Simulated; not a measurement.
## Electronic structure of AsGeH5···H2O in real space

Input file:

```
crystal:
  periodic: [false, false, false]
  atoms:
    - {symbol: Ge, position_ang: [-1.012174, -0.096293, -0.719052]}
    - {symbol: O, position_ang: [1.374598, 1.399776, 0.950715]}
    - {symbol: H, position_ang: [-0.510412, 1.165048, -1.444935]}
    - {symbol: H, position_ang: [-2.062292, -0.766012, -1.626631]}
    - {symbol: H, position_ang: [-1.700309, 0.333351, 0.588146]}
    - {symbol: H, position_ang: [0.775780, 1.861680, 1.542241]}
    - {symbol: As, position_ang: [0.839819, -1.618147, -0.359159]}
    - {symbol: H, position_ang: [1.603713, 2.040991, 0.273754]}
    - {symbol: H, position_ang: [-0.078289, -2.836165, -0.355560]}
    - {symbol: H, position_ang: [0.769664, -1.484231, 1.150483]}
basis:
  gaussian: {orbitals: def2-TZVPP}
hamiltonian: {xc: pbe0, dispersion: d4}
output: {orbitals: {seedname: orbitals}}
```

Command:

```sh
dft run in.yaml --threads 8 --pin off --events-out ev --progress --plain --max-ram 19148MiB
```

The product side of a reaction path; geometry: PBE0-D4/def2-TZVP.

All numbers below come from an electronic-structure code, RKS PBE0-D4/def2-TZVPP.

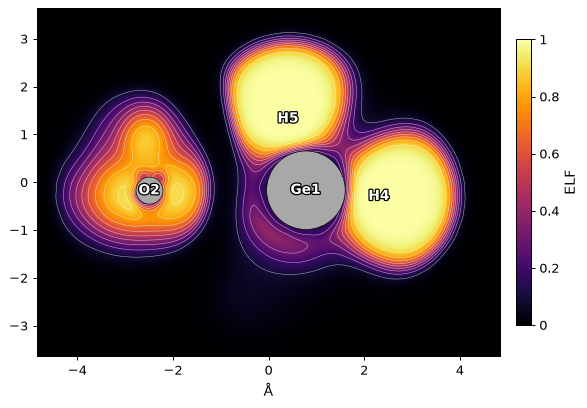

Figure 1. ELF on the plane of atoms H4, Ge1 and H5. Grey discs cover the atomic cores.

> What does the map show?

The plane passes through Ge, O and H nuclei. Ge1···O2 (3.27 Å): the ELF dips to about 0 between them; a non-bonded, intermolecular contact. Ge–H (1.54 Å): the ELF climbs to about 1 towards the hydrogen. The ELF also peaks beside O2, away from the bonds: lone-pair regions.

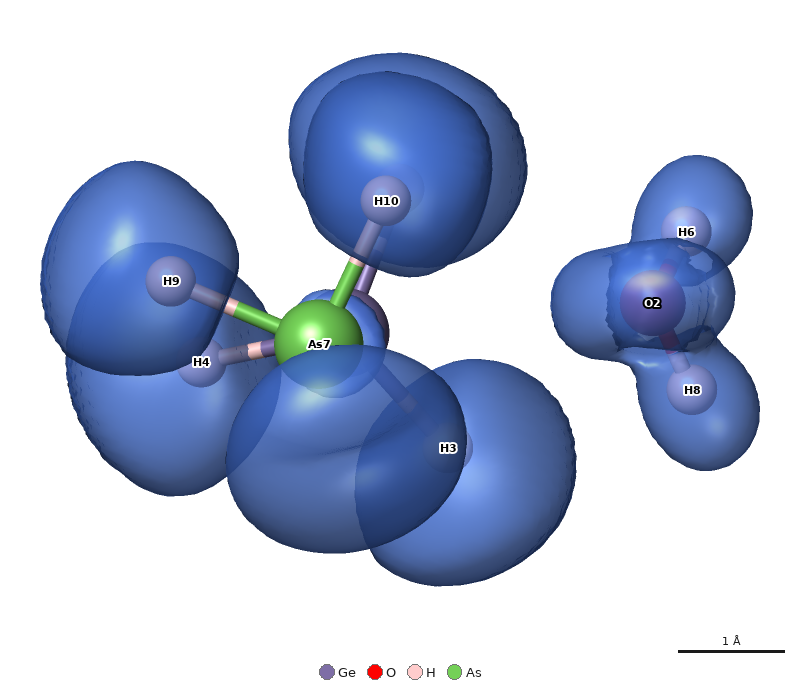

Figure 2. Isosurface of the electron localisation function at 0.8 (blue), seen from one side. Core shells and regions of very low density are left out.

> What do the ELF domains correspond to?

The surface consists of one region between bonded As–Ge atoms (shared pairs), five regions around hydrogen nuclei, one lobe on As, pointing away from the bonds (lone pairs) and one joined region spread over several atoms (H, O), in which their bonds and any lone pairs are merged. Along the contacts the grid gives the following. Ge–As (2.42 Å): the ELF peaks at about 0.85 between the atoms: a covalent bond.

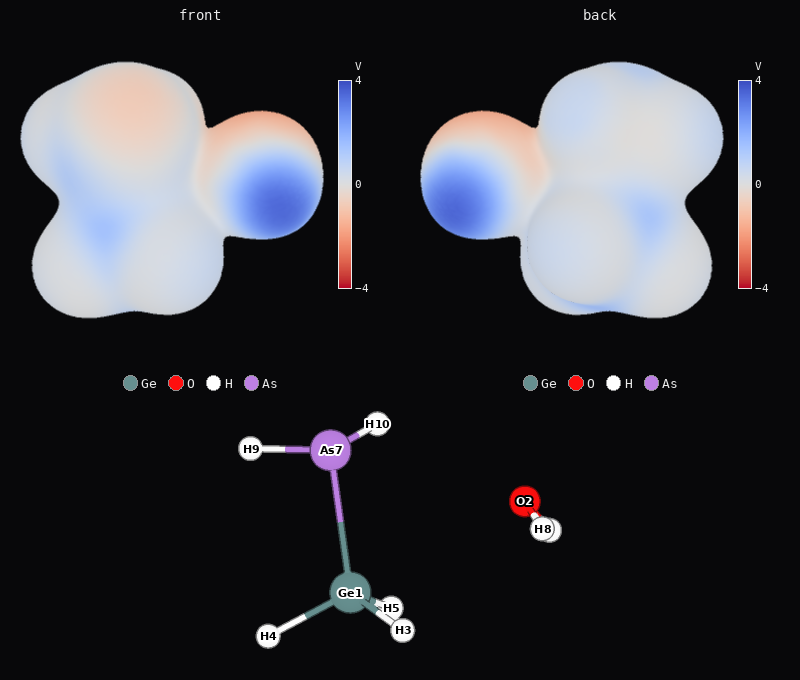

Figure 3. The molecular electrostatic potential painted on the density surface at 0.004 e/bohr³, seen from the front and from behind; the colour scale runs from red (negative) to blue (positive). The bare structure is drawn below in the same view.

> Which sites attract a positive test charge, and which a negative one?

A positive charge is drawn to the negative regions and a negative charge to the positive ones. The most negative region (about −1.6 V, or −37 kcal/mol for a unit charge) lies over O2, the most positive (about +3.4 V, or +78 kcal/mol for a unit charge) over H6 and H8. O2 is a likely acceptor of a hydrogen bond.

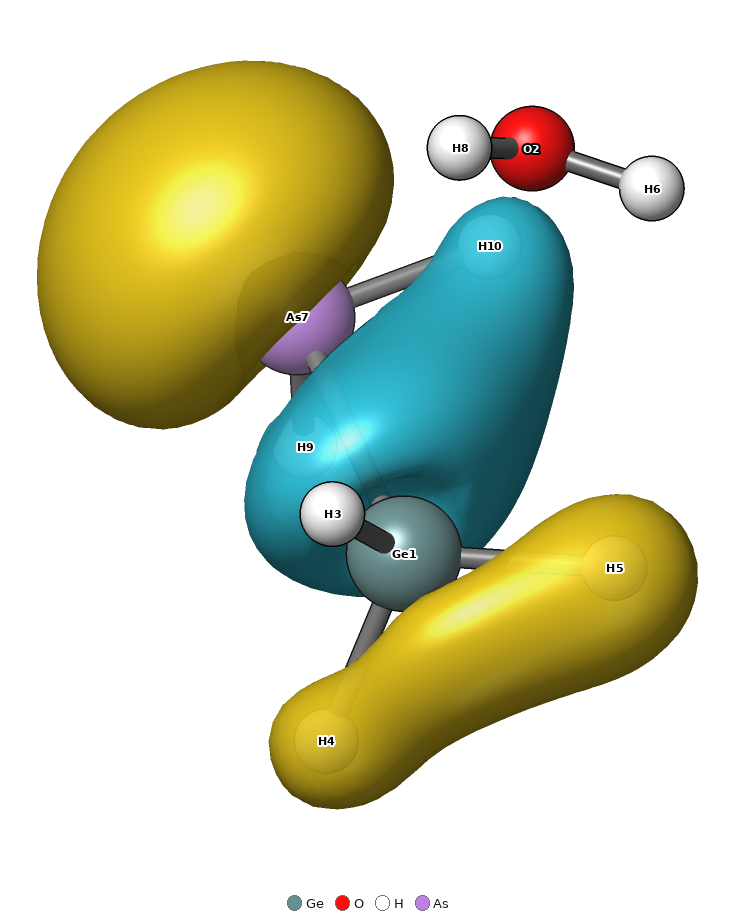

Figure 4. The HOMO at ±0.1 Å⁻³ᐟ² (yellow and cyan are the two phases), seen at an oblique angle.

> Describe this orbital and give its energy.

It lies mainly on As7 (about 65 %) and Ge1 (about 15 %). Its energy is −7.17 eV.

The PBE0-D4/def2-TZVPP run behind this (10 atoms in its input) needed 1.7 s of wall time on 8 threads of Arm Neoverse V1. The host was shared, and the program was a development build.
